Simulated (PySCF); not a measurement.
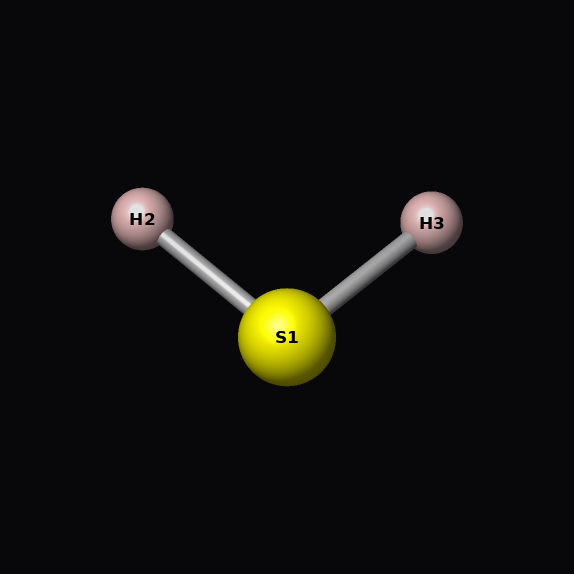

The atoms are numbered. The geometry was computed by an optimisation with PBE0-D4/def2-TZVP. No frequency run is at hand to confirm it as a minimum.

Which atoms are bonded, and how long are the bonds?

| bond | length (Å) |
| --- | --- |
| S1–H2 | 1.341 |
| S1–H3 | 1.341 |

Timing: the PBE0-D4/def2-TZVP relaxation behind this (3 atoms in its input) took 2.1 s on 4 threads of Arm Neoverse V2. The host was shared with other jobs, which can slow a run.
